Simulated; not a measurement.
**Na2H2SO (built on the sites of a database entry of NaHO): phonons and vibrational spectra**

Aim: the vibrations of Na2H2SO (built on the sites of a database entry of NaHO), their spectra, and whether the structure is stable.

Method: DFT PBEsol, scalar-relativistic, plane waves, PAW.

The structure was built from a prototype and need not be the compound's stable phase.

## Step 1: Starting point

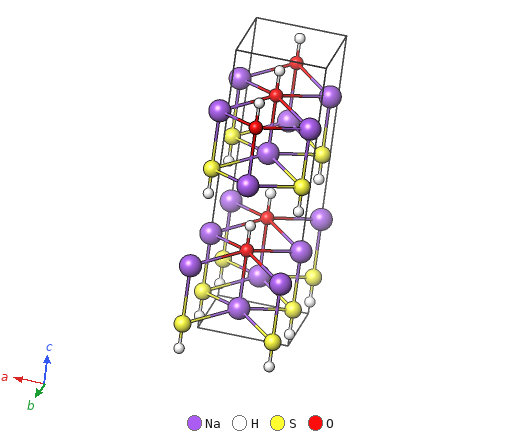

The cell as given, from a free direction (sodium purple, hydrogen white, sulfur yellow, oxygen red). 1×2×1 cells are drawn. This picture shows the conventional cell, with its axes. Some periodic images of atoms are drawn too.

## Step 2: Coarse relaxation

A rough relaxation comes first, because large forces or stress need no tight tolerances yet.

input.yaml reads:

```yaml
crystal:
  lattice:
    - [1.723, -5.57654, 0.0]
    - [1.723, 5.57654, 0.0]
    - [0.0, 0.0, 3.43021]
  atoms:
    - { symbol: Na, position: [0.339311, 0.660689, 0.25] }
    - { symbol: Na, position: [0.660689, 0.339311, 0.75] }
    - { symbol: H, position: [0.04195634, 0.95804366, 0.25] }
    - { symbol: H, position: [0.95804366, 0.04195634, 0.75] }
    - { symbol: S, position: [0.86952565, 0.13047435, 0.75] }
    - { symbol: O, position: [0.13047435, 0.86952565, 0.25] }
kpoints:
  mp_grid: { grid: [6, 6, 6] }
hamiltonian:
  xc: pbesol
scf:
  occupations: { method: gaussian, width: 0.1 }
output:
  forces: true
  stress: true
  eigenvalues: true
relax:
  adjacent_minimum: "off"
  f_tol: 0.05
  max_steps: 80
  cell: { stress_tol: 0.5 }
```

The run is started by

```
> dft run input.yaml --threads 8 --pin off --max-ram 14336MiB --backend cpu --events-out ev --progress --plain --runs-dir out
```

Numbers of over 12 decimals in the logs are rounded to 6 here.

Output:

```text
The last accepted step is kept in <dir> (removed where the run ends without a failure and the disk answers)
Engine: dft, aarch64-unknown-linux-gnu
Pseudopotentials: kind: paw
Pseudopotential: Na, paw, valence charge 9, recommended cutoff 420 eV (normal), Na.paw
Pseudopotential: H, paw, valence charge 1, recommended cutoff 420 eV (normal), H.paw
[...]
cell:  # Å, volume = 85.1892 Å³
    - [1.913570, -5.915287, 0]
    - [1.913570, 5.915287, 0]
    - [0, 0, 3.763001]
  atoms:
    - { symbol: Na, position: [0.319465, 0.680535, 0.250000] }
    - { symbol: Na, position: [0.632297, 0.367703, 0.750000] }
    - { symbol: H, position: [0.049221, 0.950779, 0.250000] }
    - { symbol: H, position: [0.990951, 0.00904857, 0.750000] }
    - { symbol: S, position: [0.876337, 0.123663, 0.750000] }
    - { symbol: O, position: [0.131729, 0.868271, 0.250000] }
[key lines of the parts left out:]
SCF converged after 5 iterations
Free energy (F): -4431.911622 eV
Fermi energy:    3.477218 eV
P = ⅓ Tr σ = -0.0053 GPa (-0.053 kbar)
```

The job ended after 15 s (8 threads of Arm Neoverse V1, shared host; peak memory 0.56 GiB; 1.8 min of CPU time).

The steps of the relaxation:

| step | energy less that of the first step (eV) | largest force component (eV/Å) | pressure (GPa) | volume (Å³) |
| --- | --- | --- | --- | --- |
| 1 | 0.0000 | 25.4133 | 34.31 | 65.92 |
| 2 | -3.4209 | 7.1463 | 12.11 | 74.27 |
| 3 | -4.0675 | 2.9034 | 3.69 | 82.17 |
| 4 | -4.2566 | 0.8571 | 1.30 | 81.32 |
| 5 | -4.2724 | 0.1617 | -0.12 | 83.13 |
| 6 | -4.2833 | 0.0700 | 0.08 | 81.88 |
| 7 | -4.2834 | 0.0260 | -0.03 | 82.04 |
| 8* | -4.3572 | 0.0390 | 1.05 | 82.04 |
| 9 | -4.3627 | 0.0717 | 0.06 | 84.76 |
| 10 | -4.3623 | 0.0232 | -0.02 | 85.19 |
| 11* | -4.3677 | 0.0236 | -0.01 | 85.19 |

Relaxation steps marked * repeat the geometry before them on a plane-wave basis chosen anew for their cell, so energy and pressure can jump there.

The run keeps the 4 symmetry operations that it works with, so distortions that break them were not tested.

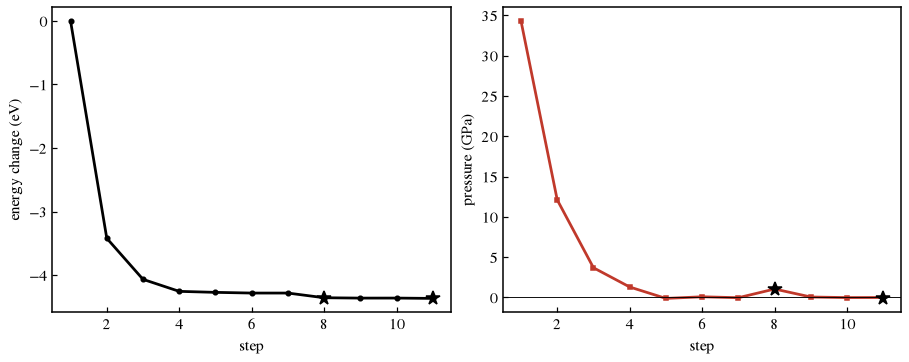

Energy and pressure along the relaxation. Stars mark steps on a basis chosen anew.

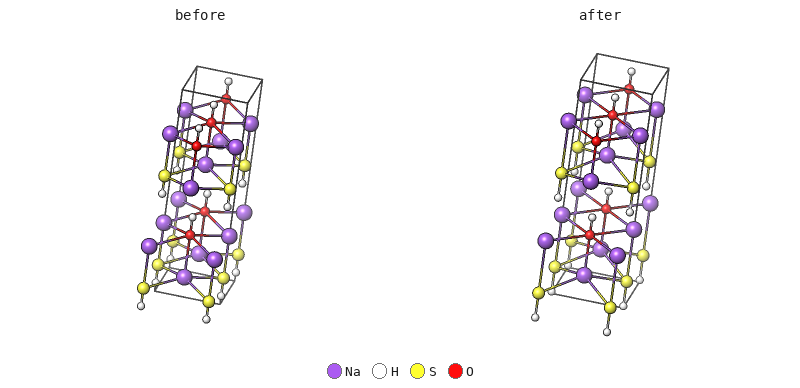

The structure before and after the relaxation, drawn at the same scale.

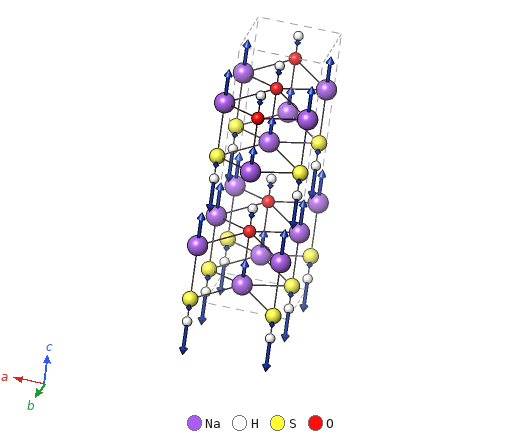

Displacements in the relaxation, exaggerated, measured against the changing cell; the longest in the cell stands for 0.39 Å. 1×2×1 conventional cells are drawn. Some periodic images of atoms are drawn too.

| conventional cell, symmetrised | before | after | change |
| --- | --- | --- | --- |
| a (Å) | 3.430 | 3.763 | +9.7 % |
| b (Å) | 3.446 | 3.827 | +11.1 % |
| c (Å) | 11.153 | 11.831 | +6.1 % |
| volume (Å³/atom) | 10.99 | 14.20 | +29.2 % |

The atoms that moved most (Å, as changes of fractional coordinates times the final cell):

| atom | dx | dy | dz | length |
| --- | --- | --- | --- | --- |
| H4 | 0.000 | -0.389 | 0.000 | 0.389 |
| Na2 | 0.000 | 0.336 | 0.000 | 0.336 |
| Na1 | 0.000 | 0.235 | 0.000 | 0.235 |
| H3 | 0.000 | -0.086 | 0.000 | 0.086 |
| S5 | 0.000 | -0.081 | 0.000 | 0.081 |
| O6 | 0.000 | -0.015 | 0.000 | 0.015 |

Final coordinates:

```cif
data_structure
_symmetry_space_group_name_H-M 'P 1'
_symmetry_Int_Tables_number 1
_cell_length_a 6.2171
_cell_length_b 6.2171
_cell_length_c 3.7630
_cell_angle_alpha 90.000
_cell_angle_beta 90.000
_cell_angle_gamma 144.148
_cell_volume 85.19
loop_
_atom_site_label
_atom_site_type_symbol
_atom_site_fract_x
_atom_site_fract_y
_atom_site_fract_z
_atom_site_occupancy
Na1 Na 0.31946 0.68054 0.25000 1
Na2 Na 0.63230 0.36770 0.75000 1
H3 H 0.04922 0.95078 0.25000 1
H4 H 0.99095 0.00905 0.75000 1
S5 S 0.87634 0.12366 0.75000 1
O6 O 0.13173 0.86827 0.25000 1
```

A gap read on the k-mesh alone can miss the band edges.

This step gave:

```yaml
pressure: -0.005349 GPa
gap_on_the_k_mesh: 2.189 eV
volume_per_atom: 14.20 Å³
direct_gap_on_mesh: 2.263 eV
```

In this step the volume went from 10.99 to 14.20 Å³/atom.

## Step 3: Bringing the structure to rest

The cell and atoms are relaxed, since residual forces and stress would shift the frequencies.

input.yaml reads:

```yaml
crystal:
  lattice:
    - [1.9135699211, -5.9152871561, 0.0]
    - [1.9135699211, 5.9152871561, 0.0]
    - [0.0, 0.0, 3.7630005475]
  atoms:
    - { symbol: Na, position: [0.3194646641, 0.6805353359, 0.25] }
    - { symbol: Na, position: [0.6322965031, 0.3677034969, 0.75] }
    - { symbol: H, position: [0.0492213666, 0.9507786334, 0.25] }
    - { symbol: H, position: [0.9909514349, 0.0090485651, 0.75] }
    - { symbol: S, position: [0.8763365529, 0.1236634471, 0.75] }
    - { symbol: O, position: [0.1317294783, 0.8682705217, 0.25] }
kpoints:
  mp_grid: { grid: [6, 6, 6] }
hamiltonian:
  xc: pbesol
scf:
  occupations: { method: gaussian, width: 0.02 }
output:
  forces: true
  stress: true
  eigenvalues: true
  write_density: true
  write_potential: true
  elf: true
  volumetric_format: npy
relax:
  adjacent_minimum: "off"
  f_tol: 0.005
  max_steps: 80
  cell: { stress_tol: 0.05 }
```

Output:

```text
[...]
Crystal: 6 atoms, lattice volume = 85.189 Å³
Basis set: ecut = 420 eV, 1673 PW (Γ), exchange–correlation on 90×90×54 points (8 copies of the dense FFT grid, shifted against one another)
Bands: 22, of which v1, the nominal top of the filled ones, is band 16 counted from 1 (15 counted from 0)
Symmetry: 4 space group operations
[...]
k-points: 52 of 216 (time reversal used)
[...]
SCF iter   1: F=—  HF=-4431.926407 eV  |F-HF|=—  |Δ(HF+E_count)|=         —  Δρ=8.35e-3  dr2=5.41e-2  ethr=1.77e-3  ⟨swp⟩=6.1  Hψ=5725  notcnv=0  defer=1
[...]
SCF iter   7: F=-4431.911622 eV  HF=-4431.911622 eV  |F-HF|=4.10e-8  |Δ(HF+E_count)|=   2.81e-7  Δρ=6.04e-6  dr2=3.73e-8  ethr=3.13e-10  ⟨swp⟩=13.3  Hψ=8293  notcnv=0
SCF 1 converged in 7 iterations: F = -4431.911622 eV  dr2 = 3.73e-8
  Residual-converged pass: ⟨swp⟩=1.0  Hψ=1353  notcnv=0  max |occ|·‖R‖ = 7.0e-9 eV (tolerance 1.0e-8 eV)  dr2=3.73e-8  dr2_onsite=2.49e-9  max |Δocc| = 0.0e0
[...]
relax step   1: F+E_penalty+E_count = -4431.91162203 eV  Δ(F+E_penalty+E_count) = +0.000e0 eV  max|allowed force component| = 2.362e-2 eV/Å  Δτ_max = 0.0000 Å  P = -0.005 GPa  Ω = 85.189 Å³  (7 SCF iters, dr2 threshold 1.00e-7 eV, accepted)
Crystal: 6 atoms, lattice volume = 85.207 Å³
[...]
SCF iter   6: F=-4431.911842 eV  HF=-4431.911842 eV  |F-HF|=1.54e-9  |Δ(HF+E_count)|=   8.67e-8  Δρ=2.80e-6  dr2=6.67e-9  ethr=2.47e-10  ⟨swp⟩=9.1  Hψ=6838  notcnv=0
SCF 2 converged in 6 iterations: F = -4431.911842 eV  dr2 = 6.67e-9
relax step   2: F+E_penalty+E_count = -4431.91184231 eV  Δ(F+E_penalty+E_count) = -2.203e-4 eV  max|allowed force component| = 3.170e-2 eV/Å  Δτ_max = 0.0103 Å  P = +0.004 GPa  Ω = 85.207 Å³  energy of the carried Pulay correction = -2.419e-5 eV  (6 SCF iters, dr2 threshold 7.91e-8 eV, accepted)
Crystal: 6 atoms, lattice volume = 85.147 Å³
[...]
SCF iter   5: F=-4431.912033 eV  HF=-4431.912033 eV  |F-HF|=8.76e-9  |Δ(HF+E_count)|=   4.37e-8  Δρ=4.29e-6  dr2=1.92e-8  ethr=1.96e-10  ⟨swp⟩=9.0  Hψ=6768  notcnv=0
SCF 3 converged in 5 iterations: F = -4431.912033 eV  dr2 = 1.92e-8
relax step   3: F+E_penalty+E_count = -4431.91203263 eV  Δ(F+E_penalty+E_count) = -1.903e-4 eV  max|allowed force component| = 5.101e-3 eV/Å  Δτ_max = 0.0048 Å  P = +0.007 GPa  Ω = 85.147 Å³  energy of the carried Pulay correction = +5.678e-5 eV  (5 SCF iters, dr2 threshold 6.28e-8 eV, accepted)
[...]
relax step   4: F+E_penalty+E_count = -4431.91197681 eV  Δ(F+E_penalty+E_count) = +5.582e-5 eV  max|allowed force component| = 3.625e-3 eV/Å  Δτ_max = 0.0021 Å  P = +0.001 GPa  Ω = 85.201 Å³  energy of the carried Pulay correction = -1.618e-5 eV  (6 SCF iters, dr2 threshold 1.63e-9 eV, accepted)
[...]
SCF iter   1: F=—  HF=-4431.911910 eV  |F-HF|=—  |Δ(HF+E_count)|=         —  Δρ=5.24e-5  dr2=9.27e-8  ethr=3.94e-7  ⟨swp⟩=3.5  Hψ=8411  notcnv=0
eigensolver tolerance schedule: the retry pair's looser diagonalisation over-reported the residual by 1358.41 of it (diagonalisation noise at 0.21 of the residual, at the tolerance the schedule requests for it); recorded, not acted on — ethr = c·dr2/N_el stays at c = 1.0e-1
[...]
SCF iter   2: F=—  HF=-4431.911931 eV  |F-HF|=—  |Δ(HF+E_count)|=   2.14e-5  Δρ=2.66e-5  dr2=3.01e-8  ethr=2.90e-10  ⟨swp⟩=3.0  Hψ=2264  notcnv=0
[...]
SCF iter   6: F=-4431.911939 eV  HF=-4431.911939 eV  |F-HF|=7.28e-12  |Δ(HF+E_count)|=  7.73e-11  Δρ=7.56e-8  dr2=7.30e-12  ethr=1.00e-12  ⟨swp⟩=6.0  Hψ=4434  notcnv=0
SCF 5 converged in 6 iterations: F = -4431.911939 eV  dr2 = 7.30e-12
relax step   5: F+E_penalty+E_count = -4431.91193884 eV  Δ(F+E_penalty+E_count) = +3.796e-5 eV  max|allowed force component| = 3.624e-3 eV/Å  Δτ_max = 0.0000 Å  P = +0.001 GPa  Ω = 85.201 Å³  stress off target by 1.10e-2 GPa  SCF on the basis re-selected at this cell (its energy is not comparable with the rows above)  (6 SCF iters)
basis re-selected at this cell: Δ(F+E_penalty+E_count) = +3.796e-5 eV, ΔP = +0.000 GPa vs the last step (what re-selecting the basis moved, of the pressure what is left beyond the Pulay correction that the steps carried, after the strain that the cell walked since its last selection, with what the two solves' SCF thresholds leave and, on support functions, any second-order correction that the steps lacked; it is no m [...]
SCF converged after 6 iterations
Free energy (F): -4431.911939 eV
[...]
Internal energy: -4431.911939 eV  (E = F + TS)
E sigma→0 (E₀):  -4431.911939 eV
Fermi energy:    3.462305 eV
[...]
--- Forces (eV/Å), atoms counted from 1 ---
  atom   1  Na     0.00000000    -0.00362261     0.00000000
  atom   2  Na    -0.00000000     0.00094611     0.00000000
  atom   3  H     -0.00000000    -0.00064148     0.00000000
  atom   4  H      0.00000000     0.00191153     0.00000000
  atom   5  S     -0.00000000    -0.00107919     0.00000000
  atom   6  O     -0.00000000     0.00249361     0.00000000
  max |Σ_I F_I| component: 7.99e-6 eV/Å
--- Stress (GPa, compression-positive) ---
        0.002099      -0.000000      -0.000000
       -0.000000      -0.010357      -0.000000
       -0.000000      -0.000000       0.011023
  P = ⅓ Tr σ = 0.0009 GPa (0.009 kbar)
--- Band table (eV; the first three rows and the last of 52) ---
  k-point 0: bands = [... 12 lower, 1.1095, 1.2078, 2.0950, 2.2832, 4.5635, 6.7416, 9.1284, 10.3240, ... 2 higher]
  k-point 1: bands = [... 12 lower, 0.8365, 1.2186, 1.5131, 2.1364, 5.1468, 7.2333, 9.6056, 9.9944, ... 2 higher]
  k-point 2: bands = [... 12 lower, 0.3241, 0.5025, 1.2400, 2.2226, 6.2355, 7.7481, 9.1187, 9.5978, ... 2 higher]
  k-point 51: bands = [... 12 lower, 0.2593, 0.7445, 1.2504, 2.2658, 6.4976, 7.0292, 8.8855, 9.8133, ... 2 higher]
--- Relaxed structure (4 steps of the walk, 4 accepted, 1 SCFs on fresh bases) ---
[...]
cell:  # Å, volume = 85.2012 Å³
    - [1.907054, -5.922702, 0.0]
    - [1.907054, 5.922702, 0.0]
    - [0.0, 0.0, 3.771663]
  atoms:
    - { symbol: Na, position: [0.319768, 0.680232, 0.250000] }
    - { symbol: Na, position: [0.631780, 0.368220, 0.75] }
    - { symbol: H, position: [0.049375, 0.950625, 0.250000] }
    - { symbol: H, position: [0.990873, 0.00912682, 0.75] }
    - { symbol: S, position: [0.876449, 0.123551, 0.75] }
    - { symbol: O, position: [0.131755, 0.868245, 0.250000] }
```

Wall time 8.5 s (8 threads); peak memory 0.58 GiB; 61 s of CPU time.

Step by step:

| step | energy less that of the first step (eV) | largest force component (eV/Å) | pressure (GPa) | volume (Å³) |
| --- | --- | --- | --- | --- |
| 1 | 0.0000 | 0.0236 | -0.01 | 85.19 |
| 2 | -0.0002 | 0.0317 | 0.00 | 85.21 |
| 3 | -0.0004 | 0.0051 | 0.01 | 85.15 |
| 4 | -0.0004 | 0.0036 | 0.00 | 85.20 |
| 5* | -0.0003 | 0.0036 | 0.00 | 85.20 |

Relaxation steps marked * repeat the geometry before them on a plane-wave basis chosen anew for their cell, so energy and pressure can jump there.

The run keeps the 4 symmetry operations that it works with, so distortions that break them were not tested.

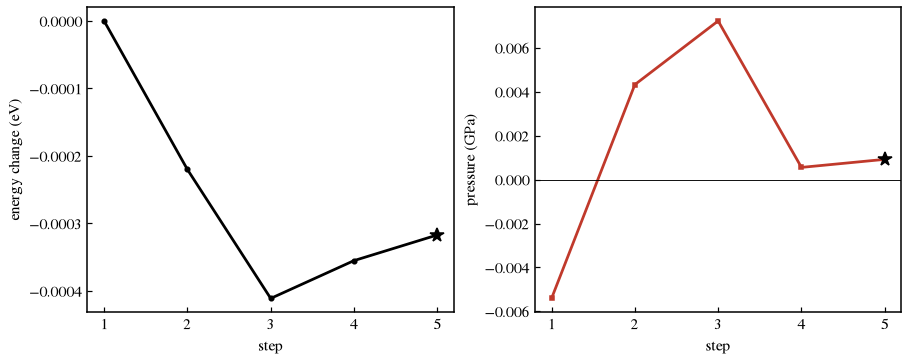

Energy and pressure along the relaxation. Stars mark steps on a basis chosen anew.

| conventional cell, symmetrised | before | after | change |
| --- | --- | --- | --- |
| a (Å) | 3.763 | 3.772 | +0.2 % |
| b (Å) | 3.827 | 3.814 | -0.3 % |
| c (Å) | 11.831 | 11.845 | +0.1 % |
| volume (Å³/atom) | 14.20 | 14.20 | +0.0 % |

Final coordinates:

```cif
data_structure
_symmetry_space_group_name_H-M 'P 1'
_symmetry_Int_Tables_number 1
_cell_length_a 6.2222
_cell_length_b 6.2222
_cell_length_c 3.7717
_cell_angle_alpha 90.000
_cell_angle_beta 90.000
_cell_angle_gamma 144.304
_cell_volume 85.20
loop_
_atom_site_label
_atom_site_type_symbol
_atom_site_fract_x
_atom_site_fract_y
_atom_site_fract_z
_atom_site_occupancy
Na1 Na 0.31977 0.68023 0.25000 1
Na2 Na 0.63178 0.36822 0.75000 1
H3 H 0.04937 0.95063 0.25000 1
H4 H 0.99087 0.00913 0.75000 1
S5 S 0.87645 0.12355 0.75000 1
O6 O 0.13176 0.86824 0.25000 1
```

Numbers from this step:

```
pressure           : 9.22e-4 GPa
gap on the k-mesh  : 2.203 eV
direct gap on mesh : 2.280 eV
```

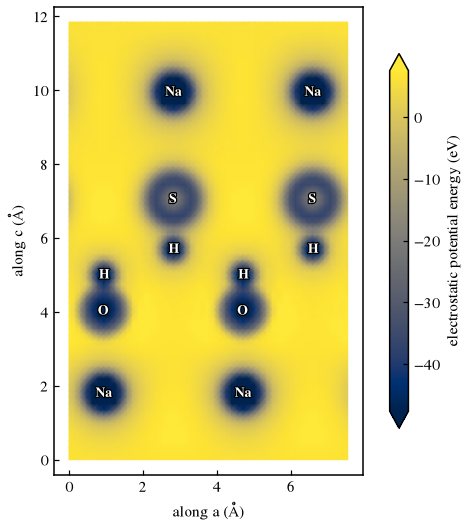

Electrostatic potential energy in the ac plane of the conventional cell at fractional y = 0.000, with atoms of Na and H and S and O within 0.2 Å of it. With pseudopotentials it is smooth inside the atoms' cores, unlike the true potential. The map starts off the cell's origin, so that atoms lie inside it.

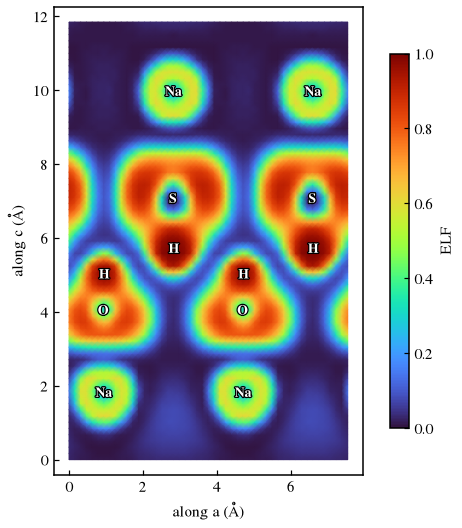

ELF in the ac plane of the conventional cell at fractional y = 0.000, with atoms of Na and H and S and O within 0.2 Å of it. It is the smooth field of the valence electrons, not physical close to the nuclei. The map starts off the cell's origin, so that atoms lie inside it.

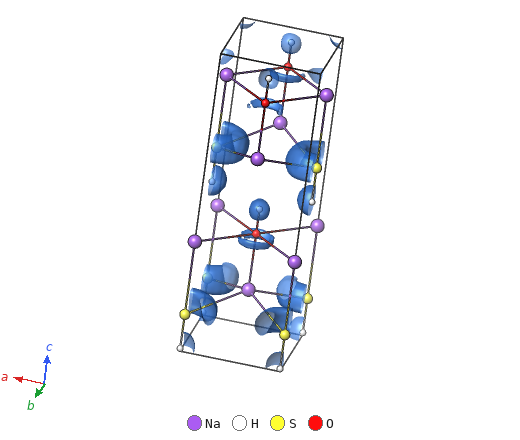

Surface of ELF = 0.85.

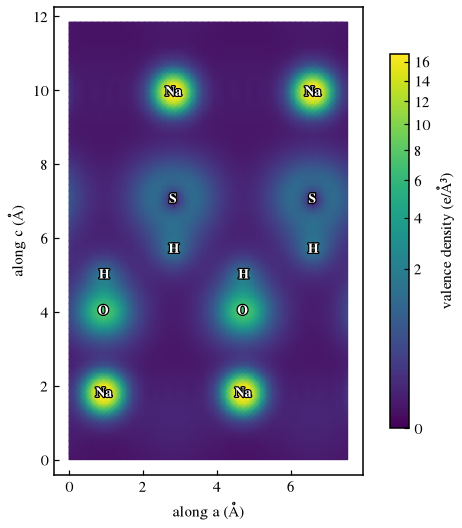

Valence density in the ac plane of the conventional cell at fractional y = 0.000, with atoms of Na and H and S and O within 0.2 Å of it. It is the smooth field of the valence electrons, not physical close to the nuclei. The map starts off the cell's origin, so that atoms lie inside it. The colour scale is stretched toward low values.

In this step the volume went from 14.20 to 14.20 Å³/atom.

## Step 4: Tight relaxation

Phonons need a cell at rest on their own settings, so the relaxation is repeated with tight tolerances on forces and stress, using the mesh and the filling of the phonon run that follows.

input.yaml reads:

```yaml
crystal:
  lattice:
    - [1.907054133, -5.9227019012, 0.0]
    - [1.907054133, 5.9227019012, 0.0]
    - [0.0, 0.0, 3.7716634485]
  atoms:
    - { symbol: Na, position: [0.3197677728, 0.6802322272, 0.25] }
    - { symbol: Na, position: [0.6317803822, 0.3682196178, 0.75] }
    - { symbol: H, position: [0.0493746757, 0.9506253243, 0.25] }
    - { symbol: H, position: [0.9908731837, 0.0091268163, 0.75] }
    - { symbol: S, position: [0.8764487423, 0.1235512577, 0.75] }
    - { symbol: O, position: [0.1317552432, 0.8682447568, 0.25] }
kpoints:
  mp_grid: { grid: [6, 6, 6] }
hamiltonian:
  xc: pbesol
scf:
  occupations: { method: fixed }
output:
  forces: true
  stress: true
  eigenvalues: true
relax:
  adjacent_minimum: "off"
  f_tol: 0.001
  max_steps: 60
  cell: { stress_tol: 0.01 }
```

Output:

```text
[...]
Crystal: 6 atoms, lattice volume = 85.201 Å³
Basis set: ecut = 420 eV, 1673 PW (Γ), exchange–correlation on 90×90×54 points (8 copies of the dense FFT grid, shifted against one another)
Bands: 22, of which v1, the nominal top of the filled ones, is band 16 counted from 1 (15 counted from 0)
Symmetry: 4 space group operations
[...]
k-points: 52 of 216 (time reversal used)
[...]
cell:  # Å, volume = 85.1929 Å³
    - [1.907183, -5.920268, 0]
    - [1.907183, 5.920268, 0]
    - [0, 0, 3.772592]
  atoms:
    - { symbol: Na, position: [0.319870, 0.680130, 0.250000] }
    - { symbol: Na, position: [0.631723, 0.368277, 0.750000] }
    - { symbol: H, position: [0.049310, 0.950690, 0.250000] }
    - { symbol: H, position: [0.990920, 0.00907956, 0.750000] }
    - { symbol: S, position: [0.876454, 0.123546, 0.750000] }
    - { symbol: O, position: [0.131723, 0.868277, 0.250000] }
[key lines of the parts left out:]
SCF converged after 9 iterations
Free energy (F): -4431.911933 eV
Fermi energy:    2.358686 eV
P = ⅓ Tr σ = -0.0002 GPa (-0.002 kbar)
```

The job ended after 16 s (8 threads; peak memory 0.58 GiB).

Little changed from the start: no atom moved by 0.005 Å and no cell edge by 0.1 %.

Numbers from this step:

```yaml
pressure: -1.77e-4 GPa
gap_on_the_k_mesh: 2.207 eV
direct_gap_on_mesh: 2.284 eV
```

The largest force component left is 0.14 meV/Å and the pressure is 0.000 GPa, within the tolerances set. The cell now holds 14.20 Å³/atom.

[end of part 1 of 3]

[Logs are printed without paths, hosts, clocks, repeated set-up lines and the standing remarks that a program may print on its own settings, such as how far it seeks lower states.]

[Hosts, paths, dates, database ids (printed as entryN), source tags and the programs' standing remarks are cut or masked in the printed files.]
